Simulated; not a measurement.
# Scatterers in a linear Au chain

Which defect blocks the current most, and in which spin?

Main program and level: unnamed code; DFT PBE, plane waves, PAW; relaxation of a chain's period, in the first sound run; inputs show where later runs differ.

## 1. Starting point

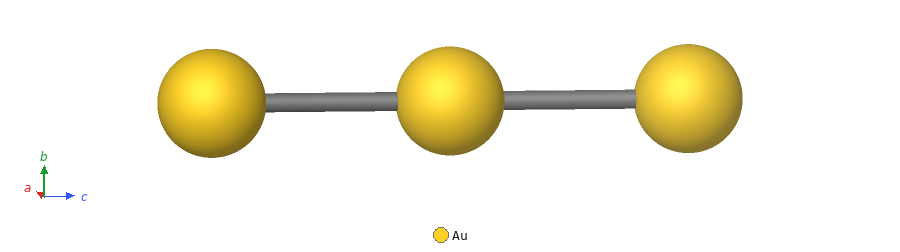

The cell as given, from the side, with the c axis across the page (gold yellow). 1×1×2 cells are drawn. Some periodic images of atoms are drawn too.

The cell holds 1 atom: 1 Au. Its edges and angles: a = 7.500 Å, b = 7.500 Å, c = 2.530 Å, α = 90.0°, β = 90.0°, γ = 90.0°. Vacuum lies along a and b. The structure's axis is c.

## 2. Relaxation of atoms and period

Band widths follow the bond lengths, so the chain is relaxed first. The atoms and the third cell vector are free; the box across stays fixed as vacuum. Moments are seeded so that a magnetic state can form if it lies lower. A Fermi-Dirac smearing is set since the result may be a metal. The pressure printed is a third of the stress's trace over the whole box, vacuum included; only the stress along the axis is relaxed.

Input file input.yaml:

```yaml
crystal:
  lattice:
    - [7.5, 0.0, 0.0]
    - [0.0, 7.5, 0.0]
    - [0.0, 0.0, 2.5296]
  atoms:
    - { symbol: Au, position: [0.5, 0.5, 0.0], spin: 0.5 }
magnetization:
  spin_polarized: true
kpoints:
  mp_grid: { grid: [1, 1, 32] }
scf:
  occupations: { method: fermi_dirac, width: 0.05 }
hamiltonian:
  xc: pbe
relax:
  cell: { fix: [a, b, alpha, beta, gamma] }
  max_steps: 60
```

Run with:

```
dft run input.yaml --threads 4 --pin off --max-ram 8192MiB --backend cpu --events-out ev --progress --plain --runs-dir out
```

Numbers of over 12 decimals in the logs are rounded to 6 here.

What it wrote:

```text
Engine: dft, x86_64-unknown-linux-gnu
Pseudopotentials: kind: paw
Pseudopotential: Au, paw, valence charge 19, recommended cutoff 420 eV (normal), Au.paw
Functional definition: PBE
  parameter kappa = 0.804
  parameter beta = 0.066725
  exchange = pbe_x(kappa = kappa, mu = beta*pi^2/3)
  correlation = pbe_c(beta = beta)
Crystal: 1 atoms, lattice volume = 142.290 Å³
Basis set: ecut = 420 eV, 2777 PW (Γ), exchange–correlation on 108×108×36 points (8 copies of the dense FFT grid, shifted against one another)
Bands: 14, of which v1, the nominal top of the filled ones, is band 10 counted from 1 (9 counted from 0)
Symmetry: 16 space group operations
Space group: P4/mmm (ITA 123), of the structure as read, at distance tolerance 5.2e-5 Å
Magnetic group: BNS 123.339 (UNI 999), of the structure as read, at distance tolerance 5.2e-5 Å
k-points: 17 of 32
Non-local potential: Au, projectors of the file, l = 0: 3, l = 1: 2, l = 2: 2, l = 3: 1
PAW form: soft (Blöchl's): semilocal exchange-correlation on the pseudo side does not see the compensation charge
PAW one-centre angular grid: Au, 590 points (default); XC on 64 Gauss nodes
Initial density: superposition of atomic densities (neutral atoms: chi_scale 0, normalization atom)
Starting moments: Σ|m| = 0.5 μB on 1 of 1 site
Initial wavefunctions: pseudopotential atomic-orbital guess
Functional: x = pbe(κ = 0.804, μ = 0.219515), c = pbe(β = 0.066725)
SCF iter   1: F=—  HF=-13147.974111 eV  |F-HF|=—  |Δ(HF+E_count)|=         —  Δρ=1.48e-2 (↑1.48e-2 ↓8.92e-3)  dr2=6.57e-1  dr2_m=5.57e-2  M=0.253 μB ∫|m|=0.256 μB  β_m=0.30  ethr=3.10e-3  ⟨swp⟩=5.5  Hψ=2482  notcnv=0
preconditioner: auto → LDOS  [metal: Δε(μ)=0.095 eV  Ē_g=7.935 eV  σ=0.050 eV  W_gap=0.42  n_scr=20 (ndim 8)  ℏωp=10.3 eV  f_vac=0.721  D(μ)=1.52/eV (n_scr^D=8)]
spin=Collinear: LDOS preconditioning applied to the charge; magnetization (m = ρ↑ − ρ↓) channel mixes plain (no charge-response kernel on spin).
SCF iter   2: F=—  HF=-13147.871945 eV  |F-HF|=—  |Δ(HF+E_count)|=   1.02e-1  Δρ=9.29e-3 (↑9.29e-3 ↓5.54e-3)  dr2=1.89e-1  dr2_m=3.66e-2  M=0.183 μB ∫|m|=0.198 μB  β_m=0.30  ethr=3.10e-3  ⟨swp⟩=2.0  Hψ=862  notcnv=0  defer=10
preconditioner: auto → Resta (q_TF=auto, 1.951 Å⁻¹)  ε∞=2.6  [insulator: Δε(μ)=0.150 eV  Ē_g=8.141 eV  σ=0.050 eV  W_gap=0.63  n_scr=20 (ndim 8)  ℏωp=10.3 eV  f_vac=0.725  D(μ)=1.09/eV (n_scr^D=4)  ε∞_Penn≈2.6  vacuum switching on, ρ_ref=4.8e-3 e/Å³]
spin=Collinear: Resta preconditioning applied to the charge; magnetization (m = ρ↑ − ρ↓) channel mixes plain (no charge-response kernel on spin).
SCF iter   3: F=—  HF=-13147.831816 eV  |F-HF|=—  |Δ(HF+E_count)|=   4.01e-2  Δρ=5.22e-3 (↑4.21e-3 ↓5.22e-3)  dr2=7.69e-3  dr2_m=2.58e-2  M=0.155 μB ∫|m|=0.157 μB  β_m=0.30  ethr=9.96e-4  ⟨swp⟩=2.1  Hψ=800  notcnv=0  defer=10
SCF iter   4: F=—  HF=-13147.842776 eV  |F-HF|=—  |Δ(HF+E_count)|=   1.10e-2  Δρ=3.61e-3 (↑3.61e-3 ↓3.07e-3)  dr2=6.54e-4  dr2_m=1.44e-2  M=0.144 μB ∫|m|=0.145 μB  β_m=0.30  ethr=4.05e-5  ⟨swp⟩=2.0  Hψ=1083  notcnv=0  defer=10
SCF iter   5: F=—  HF=-13147.844262 eV  |F-HF|=—  |Δ(HF+E_count)|=   1.49e-3  Δρ=2.66e-3 (↑2.55e-3 ↓2.66e-3)  dr2=2.42e-4  dr2_m=8.73e-3  M=0.131 μB ∫|m|=0.132 μB  β_m=0.30  ethr=3.44e-6  ⟨swp⟩=2.6  Hψ=842  notcnv=0  defer=10
SCF iter   6: F=—  HF=-13147.845449 eV  |F-HF|=—  |Δ(HF+E_count)|=   1.19e-3  Δρ=2.04e-3 (↑2.04e-3 ↓1.79e-3)  dr2=1.77e-4  dr2_m=4.78e-3  M=0.126 μB ∫|m|=0.126 μB  β_m=0.30  ethr=1.27e-6  ⟨swp⟩=2.1  Hψ=797  notcnv=0  defer=10
SCF iter   7: F=—  HF=-13147.846045 eV  |F-HF|=—  |Δ(HF+E_count)|=   5.96e-4  Δρ=1.64e-3 (↑1.48e-3 ↓1.64e-3)  dr2=7.27e-5  dr2_m=3.16e-3  M=0.114 μB ∫|m|=0.115 μB  β_m=0.30  ethr=9.31e-7  ⟨swp⟩=2.0  Hψ=657  notcnv=0  defer=10
Mixer restart at iter 7: flushing history
spin-set hold released at iteration 7 (site moments contracting): the magnetisation degrees of freedom join the quasi-Newton model from the next iteration; the mixer history was flushed
SCF iter   8: F=—  HF=-13147.846448 eV  |F-HF|=—  |Δ(HF+E_count)|=   4.03e-4  Δρ=1.26e-3 (↑1.19e-3 ↓1.26e-3)  dr2=1.75e-5  dr2_m=1.94e-3  M=0.108 μB ∫|m|=0.108 μB  β_m=0.63  ethr=3.82e-7  ⟨swp⟩=1.5  Hψ=560  notcnv=0  defer=10
SCF iter   9: F=—  HF=-13147.847312 eV  |F-HF|=—  |Δ(HF+E_count)|=   8.64e-4  Δρ=5.13e-4 (↑2.62e-4 ↓5.13e-4)  dr2=1.32e-4  dr2_m=1.88e-4  M=0.074 μB ∫|m|=0.074 μB  β_m=0.64  ethr=9.23e-8  ⟨swp⟩=2.6  Hψ=965  notcnv=0  defer=10
SCF iter  10: F=—  HF=-13147.847392 eV  |F-HF|=—  |Δ(HF+E_count)|=   8.02e-5  Δρ=2.74e-4 (↑2.74e-4 ↓2.35e-4)  dr2=6.49e-6  dr2_m=8.36e-5  M=0.064 μB ∫|m|=0.065 μB  β_m=0.82  ethr=9.23e-8  ⟨swp⟩=2.1  Hψ=801  notcnv=0  defer=10
SCF iter  11: F=—  HF=-13147.847484 eV  |F-HF|=—  |Δ(HF+E_count)|=   9.23e-5  Δρ=1.93e-4 (↑1.13e-4 ↓1.93e-4)  dr2=1.59e-5  dr2_m=2.93e-5  M=0.044 μB ∫|m|=0.044 μB  β_m=0.91  ethr=3.42e-8  ⟨swp⟩=2.5  Hψ=835  notcnv=0  defer=10
SCF iter  12: F=—  HF=-13147.847556 eV  |F-HF|=—  |Δ(HF+E_count)|=   7.19e-5  Δρ=7.52e-5 (↑7.52e-5 ↓3.74e-5)  dr2=2.08e-6  dr2_m=4.04e-6  M=0.018 μB ∫|m|=0.018 μB  β_m=0.95  ethr=3.42e-8  ⟨swp⟩=2.6  Hψ=874  notcnv=0  defer=10
SCF iter  13: F=—  HF=-13147.847568 eV  |F-HF|=—  |Δ(HF+E_count)|=   1.14e-5  Δρ=3.20e-5 (↑3.20e-5 ↓1.02e-5)  dr2=7.54e-7  dr2_m=5.54e-7  M=0.007 μB ∫|m|=0.007 μB  β_m=0.98  ethr=1.10e-8  ⟨swp⟩=2.1  Hψ=806  notcnv=0  defer=10
SCF iter  14: F=—  HF=-13147.847569 eV  |F-HF|=—  |Δ(HF+E_count)|=   1.67e-6  Δρ=1.78e-6 (↑1.78e-6 ↓1.63e-6)  dr2=1.40e-8  dr2_m=1.68e-10  M=-0.000 μB ∫|m|=0.000 μB  β_m=0.99  ethr=5.26e-10  ⟨swp⟩=3.0  Hψ=1910  notcnv=0
SCF iter  15: F=—  HF=-13147.847569 eV  |F-HF|=—  |Δ(HF+E_count)|=   1.12e-8  Δρ=2.06e-6 (↑2.06e-6 ↓9.02e-7)  dr2=2.19e-9  dr2_m=2.68e-9  M=-0.000 μB ∫|m|=0.000 μB  β_m=0.93  ethr=7.35e-11  ⟨swp⟩=3.8  Hψ=1336  notcnv=0
SCF iter  16: F=—  HF=-13147.847569 eV  |F-HF|=—  |Δ(HF+E_count)|=   7.73e-9  Δρ=7.90e-7 (↑7.90e-7 ↓2.76e-7)  dr2=4.72e-10  dr2_m=3.34e-10  M=-0.000 μB ∫|m|=0.000 μB  β_m=0.97  ethr=1.15e-11  ⟨swp⟩=3.2  Hψ=1263  notcnv=0
SCF iter  17: F=-13147.847569 eV  HF=-13147.847569 eV  |F-HF|=9.09e-12  |Δ(HF+E_count)|=   1.06e-9  Δρ=1.06e-7 (↑1.06e-7 ↓4.07e-8)  dr2=9.49e-12  dr2_m=6.16e-12  M=-0.000 μB ∫|m|=0.000 μB  ethr=2.48e-12  ⟨swp⟩=3.0  Hψ=1138  notcnv=0
[...]
iter 6 did not close the SCF: its close was put off for a magnetic moment that had not settled (scf_convergence_deferred on its scf_iter line)
SCF iter   6: F=-13147.858037 eV  HF=-13147.858037 eV  |F-HF|=9.86e-10  |Δ(HF+E_count)|=   1.19e-8  Δρ=1.32e-6 (↑1.32e-6 ↓1.18e-6)  dr2=1.61e-10  dr2_m=1.98e-9  M=-0.000 μB ∫|m|=0.000 μB  β_m=0.92  ethr=9.73e-12  ⟨swp⟩=1.3  Hψ=1395  notcnv=0
SCF iter   7: F=-13147.858037 eV  HF=-13147.858037 eV  |F-HF|=1.05e-9  |Δ(HF+E_count)|=   3.72e-9  Δρ=3.89e-7 (↑3.89e-7 ↓3.83e-7)  dr2=9.29e-10  dr2_m=2.02e-12  M=-0.000 μB ∫|m|=0.000 μB  ethr=1.00e-12  ⟨swp⟩=1.0  Hψ=1567  notcnv=0
the starting moments were not kept: the SCF closed with an absolute magnetisation of 8.3e-7 μB, where they sum to 0.5 μB in size (1 site). That is at most 0.1 of that sum. Measured as dr2_m measures the in/out step, that magnetisation stands 3.4e-13 eV from none, at or under the dr2_threshold of 6.5e-8 eV: it is no larger than a step whose dr2_m would equal this threshold.
SCF 3 converged in 7 iterations: F = -13147.858037 eV  dr2 = 9.29e-10
relax step   3: F+E_penalty+E_count = -13147.85803720 eV  Δ(F+E_penalty+E_count) = -1.914e-4 eV  max|allowed force component| = 0.000e0 eV/Å  Δτ_max = 0.0000 Å  P = -0.053 GPa  Ω = 145.202 Å³  energy of the carried Pulay correction = -1.896e-4 eV  fix = [a, b, alpha, beta, gamma]  reactions: a -0.088, b -0.088 GPa  (7 SCF iters, dr2 threshold 6.49e-8 eV, accepted)
Initial wavefunctions: pseudopotential atomic-orbital guess (no wavefunctions were taken with the density)
iter 1 solved again at ethr=4.31e-7 eV; its pass at ethr=3.10e-3 eV (dr2=8.19e-5 eV) is discarded
SCF iter   1: F=—  HF=-13147.857285 eV  |F-HF|=—  |Δ(HF+E_count)|=         —  Δρ=4.42e-5 (↑4.42e-5 ↓4.41e-5)  dr2=6.79e-7  dr2_m=2.00e-12  M=-0.000 μB ∫|m|=0.000 μB  β_m=0.30  ethr=4.31e-7  ⟨swp⟩=3.0  Hψ=3906  notcnv=0
preconditioner: auto → LDOS  [metal: Δε(μ)=0.105 eV  Ē_g=8.262 eV  σ=0.050 eV  W_gap=0.48  n_scr=20 (ndim 8)  ℏωp=10.2 eV  f_vac=0.725  D(μ)=1.82/eV (n_scr^D=8)]
spin=Collinear: LDOS preconditioning applied to the charge; magnetization (m = ρ↑ − ρ↓) channel mixes plain (no charge-response kernel on spin).
SCF iter   2: F=—  HF=-13147.857679 eV  |F-HF|=—  |Δ(HF+E_count)|=   3.94e-4  Δρ=3.08e-5 (↑3.08e-5 ↓3.07e-5)  dr2=2.29e-7  dr2_m=1.09e-12  M=-0.000 μB ∫|m|=0.000 μB  β_m=0.52  ethr=3.58e-9  ⟨swp⟩=2.1  Hψ=662  notcnv=0
SCF iter   3: F=—  HF=-13147.858133 eV  |F-HF|=—  |Δ(HF+E_count)|=   4.54e-4  Δρ=7.44e-6 (↑7.44e-6 ↓7.43e-6)  dr2=6.56e-8  dr2_m=1.30e-13  M=-0.000 μB ∫|m|=0.000 μB  β_m=0.76  ethr=1.20e-9  ⟨swp⟩=3.1  Hψ=932  notcnv=0
SCF iter   4: F=—  HF=-13147.858183 eV  |F-HF|=—  |Δ(HF+E_count)|=   5.04e-5  Δρ=1.88e-6 (↑1.88e-6 ↓1.87e-6)  dr2=9.10e-9  dr2_m=2.86e-14  M=-0.000 μB ∫|m|=0.000 μB  β_m=0.79  ethr=3.45e-10  ⟨swp⟩=2.9  Hψ=904  notcnv=0
SCF iter   5: F=—  HF=-13147.858192 eV  |F-HF|=—  |Δ(HF+E_count)|=   9.23e-6  Δρ=3.60e-7 (↑3.56e-7 ↓3.60e-7)  dr2=1.29e-9  dr2_m=1.32e-14  M=-0.000 μB ∫|m|=0.000 μB  β_m=0.89  ethr=4.79e-11  ⟨swp⟩=2.6  Hψ=684  notcnv=0
SCF iter   6: F=—  HF=-13147.858192 eV  |F-HF|=—  |Δ(HF+E_count)|=   1.24e-7  Δρ=7.16e-8 (↑7.16e-8 ↓7.15e-8)  dr2=2.62e-11  dr2_m=4.97e-15  M=-0.000 μB ∫|m|=0.000 μB  β_m=0.89  ethr=6.81e-12  ⟨swp⟩=2.5  Hψ=654  notcnv=0
SCF iter   7: F=—  HF=-13147.858206 eV  |F-HF|=—  |Δ(HF+E_count)|=   1.36e-5  Δρ=3.10e-7 (↑3.07e-7 ↓3.10e-7)  dr2=1.95e-9  dr2_m=2.64e-15  M=-0.000 μB ∫|m|=0.000 μB  β_m=0.89  ethr=1.00e-12  ⟨swp⟩=8.5  Hψ=2294  notcnv=0
SCF iter   8: F=—  HF=-13147.858206 eV  |F-HF|=—  |Δ(HF+E_count)|=  2.55e-10  Δρ=3.13e-7 (↑3.11e-7 ↓3.13e-7)  dr2=2.01e-9  dr2_m=2.25e-15  M=-0.000 μB ∫|m|=0.000 μB  β_m=0.68  ethr=1.00e-12  ⟨swp⟩=1.3  Hψ=486  notcnv=0
SCF iter   9: F=—  HF=-13147.858206 eV  |F-HF|=—  |Δ(HF+E_count)|=   1.84e-9  Δρ=3.98e-7 (↑3.97e-7 ↓3.98e-7)  dr2=3.29e-9  dr2_m=1.78e-15  M=-0.000 μB ∫|m|=0.000 μB  β_m=0.46  ethr=1.00e-12  ⟨swp⟩=2.0  Hψ=584  notcnv=0
SCF iter  10: F=—  HF=-13147.858206 eV  |F-HF|=—  |Δ(HF+E_count)|=   3.76e-9  Δρ=1.70e-7 (↑1.68e-7 ↓1.70e-7)  dr2=5.95e-10  dr2_m=3.83e-15  M=-0.000 μB ∫|m|=0.000 μB  β_m=0.45  ethr=1.00e-12  ⟨swp⟩=2.1  Hψ=670  notcnv=0
SCF iter  11: F=-13147.858206 eV  HF=-13147.858206 eV  |F-HF|=1.46e-11  |Δ(HF+E_count)|=   1.27e-9  Δρ=1.34e-8 (↑1.34e-8 ↓1.17e-8)  dr2=7.14e-13  dr2_m=4.40e-15  M=-0.000 μB ∫|m|=0.000 μB  ethr=1.00e-12  ⟨swp⟩=4.2  Hψ=2098  notcnv=0
the starting moments were not kept: the SCF closed with an absolute magnetisation of 2.4e-7 μB, where they sum to 0.5 μB in size (1 site). That is at most 0.1 of that sum. Measured as dr2_m measures the in/out step, that magnetisation stands 3.7e-14 eV from none, at or under the dr2_threshold of 1.0e-11 eV: it is no larger than a step whose dr2_m would equal this threshold.
SCF 4 converged in 11 iterations: F = -13147.858206 eV  dr2 = 7.14e-13
relax step   4: F+E_penalty+E_count = -13147.85820603 eV  Δ(F+E_penalty+E_count) = -1.688e-4 eV  max|allowed force component| = 0.000e0 eV/Å  Δτ_max = 0.0000 Å  P = -0.054 GPa  Ω = 145.202 Å³  fix = [a, b, alpha, beta, gamma]  reactions: a -0.089, b -0.089 GPa  stress off target by 1.48e-2 GPa on what of the cell is left free  SCF on the basis re-selected at this cell (its energy is not comparable with the rows above)  (11 SCF iters)
basis re-selected at this cell: Δ(F+E_penalty+E_count) = -1.688e-4 eV, ΔP = -0.001 GPa vs the last step (what re-selecting the basis moved, of the pressure what is left beyond the Pulay correction that the steps carried, after the strain that the cell walked since its last selection, with what the two solves' SCF thresholds leave and, on support functions, any second-order correction that the steps lacked; it is no measure of the basis error at this ecutwfc). This SCF's stress stands 1.48e-2 GPa from its target on what of the cell is left free (relax.cell.stress_tol is 5.00e-2 GPa) and its largest allowed force component is 0.00e0 eV/Å (relax.f_tol is 1.00e-2 eV/Å): [rest of the remark cut]
SCF converged after 11 iterations
Magnetization: -0.0000 μB (9.5000 up, 9.5000 down)
Absolute magnetization: 0.0000 μB (∫|ρ↑−ρ↓|, with the PAW one-centre terms)
Spin contamination: 0.0000 ħ² per cell (⟨S²⟩ above its minimum at these occupations)
Per-site moments (μB) at R_I (Å): [(-2.2095021831395295e-7, 1.064812)]
Free energy (F): -13147.858206 eV
Harris-Foulkes:  -13147.858206 eV  (|F-HF|=1.46e-11)
Internal energy: -13147.843030 eV  (E = F + TS)
E sigma→0 (E₀):  -13147.850618 eV
Entropy (-TS):   -0.015176 eV (-15.176 meV/atom)
Fermi energy:    -3.448506 eV
--- Per-component energies (eV) ---
  E_band       = -614.321969
  E_kinetic    = 605.894811
  E_local      = -5681.251271  (includes V_loc(G=0)·N_el)
  E_nonlocal   = 75.168272
  E_hartree    = 2511.116528
  E_xc         = -226.029105
  E_vxc        = -272.226662  (∫ρ·V_xc dr)
  E_paw        = -9708.031048  (= ΣΔE_a)
  E_vpaw       = -364.141558  (= ΣTr[D̂ρ^β])
  E_aug_tail   = 0.001445  (compensation charges beyond the density's cutoff)
  E_ewald      = -724.712662
  E_smearing   = -0.015176  (= −TS)
  E_closure    = -0.000000  (closes the sum)
  Σ components = -13147.858206   (vs F -13147.858206, Δ=0.00e0)
--- Forces (eV/Å), atoms counted from 1 ---
  atom   1  Au     0.00000000    -0.00000000     0.00000000
  max |Σ_I F_I| component: 7.57e-29 eV/Å
--- Stress (GPa, compression-positive) ---
       -0.088906       0.000000       0.000000
        0.000000      -0.088906       0.000000
        0.000000       0.000000       0.014783
  P = ⅓ Tr σ = -0.0543 GPa (-0.543 kbar)
--- Relaxed structure (3 steps of the walk, 3 accepted, 1 SCFs on fresh bases) ---
  F+E_penalty+E_count = -13147.85820603 eV   max|allowed force component| = 0.000e0 eV/Å   (the final SCF, on the basis selected at the relaxed cell)
  cell:  # Å, volume = 145.2016 Å³
    - [7.5, 0.0, 0.0]
    - [0.0, 7.5, 0.0]
    - [0.0, 0.0, 2.581361]
  atoms:
    - { symbol: Au, position: [0.5, 0.5, 0.0] }
```

The job ended after 6.2 s (4 threads of Intel Xeon 6975P-C (Granite Rapids), shared host; peak memory 0.47 GiB).

Relaxation path:

```csv
step,energy less that of the first step (eV),largest force component (eV/Å),pressure (GPa),volume (Å³)
1,0.0000,0.0000,0.34,142.29
2,-0.0103,0.0000,-0.01,144.81
3,-0.0105,0.0000,-0.05,145.20
4*,-0.0106,0.0000,-0.05,145.20
```

Relaxation steps marked * repeat the geometry before them on a plane-wave basis chosen anew for their cell, so energy and pressure can jump there.

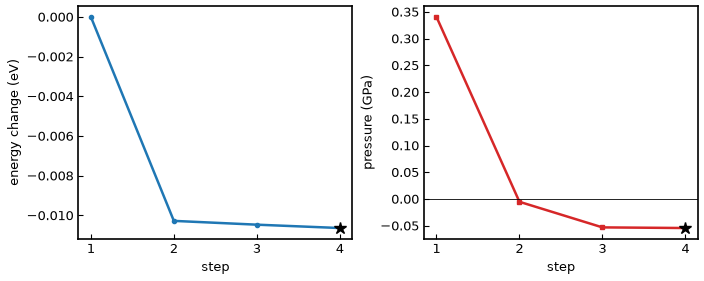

Energy and pressure along the relaxation. Stars mark steps on a basis chosen anew.

```csv
cell as run,before,after,change
c (Å),2.530,2.581,+2.0 %
```

Final coordinates:

```xyz
1
Lattice="7.5000 0.0000 0.0000 0.0000 7.5000 0.0000 0.0000 0.0000 2.5814" Properties=species:S:1:pos:R:3
Au    3.7500    3.7500    0.0000
```

This step gave:

* energy at zero smearing: -13147.8506 eV
* cell length along the wire: 2.581 Å

The cell's length comes to 2.581 Å with no moment.

[end of part 1 of 3]

[Logs are printed without paths, hosts, clocks, repeated set-up lines and the standing remarks that a program may print on its own settings, such as how far it seeks lower states.]

[Hosts, paths, dates, database ids (printed as entryN), source tags and the programs' standing remarks are cut or masked in the printed files.]
